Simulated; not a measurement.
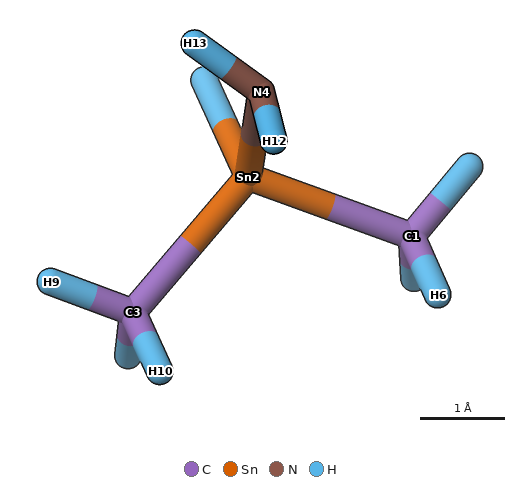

*The input geometry (stick view, seen at a tilt; atoms are numbered from 1 in the order of the input). Sticks mark near contacts.*

Bond lengths as drawn: C–H 1.09 Å, C–Sn 2.14 to 2.15 Å, H–N 1.01 Å, H–Sn 1.71 Å and N–Sn 2.04 Å.

**C2H9NSn: single-point calculation**

C2H9NSn, multiplicity 4, set up with UKS LC-wPBE/def2-TZVPD.

The geometry comes from this level: PBE0-D4/def2-TZVP.

Input:
```yaml
crystal:
  periodic: [false, false, false]
  atoms:
    - {symbol: C, position_ang: [-1.219442, 1.405217, -0.632259]}
    - {symbol: Sn, position_ang: [-0.207229, -0.449254, -0.321478]}
    - {symbol: C, position_ang: [1.911817, -0.139538, -0.161343]}
    - {symbol: N, position_ang: [-1.015899, -1.233805, 1.377795]}
    - {symbol: H, position_ang: [-2.294881, 1.231623, -0.668558]}
    - {symbol: H, position_ang: [-1.000792, 2.089638, 0.188653]}
    - {symbol: H, position_ang: [-0.899990, 1.867384, -1.567033]}
    - {symbol: H, position_ang: [-0.557613, -1.598805, -1.543927]}
    - {symbol: H, position_ang: [2.415870, -1.084682, 0.043302]}
    - {symbol: H, position_ang: [2.125865, 0.556648, 0.650946]}
    - {symbol: H, position_ang: [2.306249, 0.275108, -1.090501]}
    - {symbol: H, position_ang: [-0.749768, -0.743043, 2.222167]}
    - {symbol: H, position_ang: [-0.793586, -2.211191, 1.517137]}
basis:
  gaussian: {orbitals: def2-TZVPD}
magnetization: {spin_polarized: true, initial_magnetization: 3}
hamiltonian: {xc: {name: LC-wPBE}}
scf: {lower_state_search: light}
output: {forces: true}
```

Machine: 4 threads of Arm Neoverse V1, 23 GiB of memory available, shared host.

Command:
```bash
dft run in.yaml --threads 4 --pin off --events-out ev --progress --plain --max-ram 10444MiB
```

Log:
```
Error: a molecule whose nuclei and cores have a total charge of 50 cannot have a net charge of 0 together with 3 unpaired electrons
```

What the run reported:

| quantity | value |
| --- | --- |
| outcome | refused by the program |

Diagnosis:

A setting was made wrong on purpose: the charge and multiplicity don't fit the number of electrons. The program refused the input: “a molecule whose nuclei and cores have a total charge of 50 cannot have a net charge of 0 together with 3 unpaired electrons”

The run behind this (13 atoms in its input) lasted 0.05 s of wall time on 4 threads of Arm Neoverse V1. The machine was shared, and the program was a development build.
